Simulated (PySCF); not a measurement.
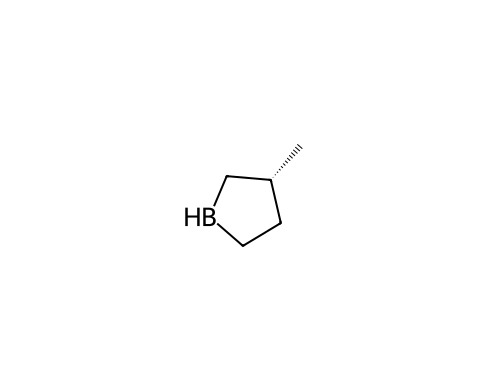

A structural formula.

Transcribe the drawing into SMILES.

C[C@H]1CBCC1

Give the formula, hydrogens included.

C5H11B.

An optimisation with GFN2-xTB gave a structure of which point group?

C1.

The parts below concern this one geometry. Atoms keep their numbers from picture to picture. The computed structure is the end point of a GFN2-xTB optimisation. No frequency run is at hand to confirm it as a minimum.

**Shape**

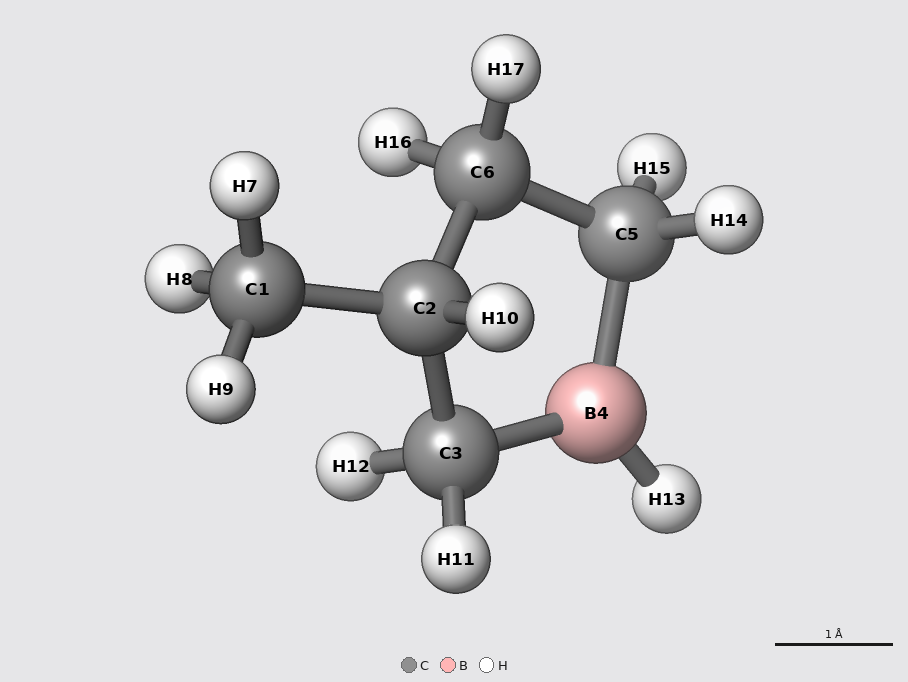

Numbered structure. No frequency run is at hand to confirm it as a minimum.

How are the neighbours of atom 5 arranged?

C5 has 4 neighbours (B4 at 1.57, C6 at 1.54, H14 at 1.10, H15 at 1.09 Å); the arrangement is tetrahedral.

What is the geometry at C6?

C6 has 4 neighbours (C2 at 1.53, C5 at 1.54, H16 at 1.09, H17 at 1.09 Å); the arrangement is tetrahedral.

How are the neighbours of atom 4 arranged?

B4 has 3 neighbours (C3 at 1.57, C5 at 1.57, H13 at 1.17 Å); the arrangement is trigonal planar.

What is the geometry at C1?

C1 has 4 neighbours (C2 at 1.52, H7 at 1.09, H8 at 1.09, H9 at 1.09 Å); the arrangement is tetrahedral.

What is the dihedral angle B4–C5–C6–C2?

30° in size, that is gauche.

**Electronic properties**

No frequency run is at hand to confirm it as a minimum. Level of theory: B3LYP/pcJ-1, gas phase (PySCF 2.14.0).

What does the calculation give?

- dipole moment: 0.29 D
- HOMO energy (Kohn–Sham orbital): −8.14 eV
- LUMO energy (Kohn–Sham orbital): −1.02 eV
- HOMO–LUMO gap: 7.13 eV

**Spin–spin coupling**

No frequency run is at hand to confirm it as a minimum. Properties computed with B3LYP/pcJ-1 indirect spin-spin coupling, non-relativistic, gas phase (PySCF 2.14.0). Isotopes: 11B, 13C, 1H.

Give the spin–spin coupling constants of these pairs, with the number of bonds between them: C3/B4, B4/C5, B4/H13, C2/B4, B4/C6, B4/H15, B4/H14, B4/H11, B4/H12, C1/B4, B4/H17.

```csv
pair,bonds apart,J (Hz)
"C3, B4",1,47.2
"B4, C5",1,46.5
"B4, H13",1,136.0
"C2, B4",2,1.7
"B4, C6",2,0.8
"B4, H15",2,−2.0
"B4, H14",2,−3.6
"B4, H11",2,−1.8
"B4, H12",2,−3.7
"C1, B4",3,4.6
"B4, H17",3,8.0
```

**Quadrupole coupling**

No frequency run is at hand to confirm it as a minimum. Electric field gradients from the ground-state density, B3LYP/pcJ-1 (PySCF 2.14.0), non-relativistic apart from any core potentials.

Give the largest field-gradient component, the quadrupole coupling constant and the asymmetry for 11B at B4 (Q = 40.59 mb).

```tsv
atom	V_zz (a.u.)	e²qQ/h (MHz)	η
B4	0.603	5.75	0.03
```

The geometry is semi-empirical. Around B such bond lengths and angles can be off by a tenth of an ångström or more and by several degrees, and values that hang on the shape move with them.

Time and hardware: the B3LYP/pcJ-1 indirect spin-spin coupling run behind this (17 atoms in its input) needed 95 s of wall time on one thread of Arm Neoverse N1, with a peak memory of 1.1 GiB. The host was shared with other jobs, which can slow a run.
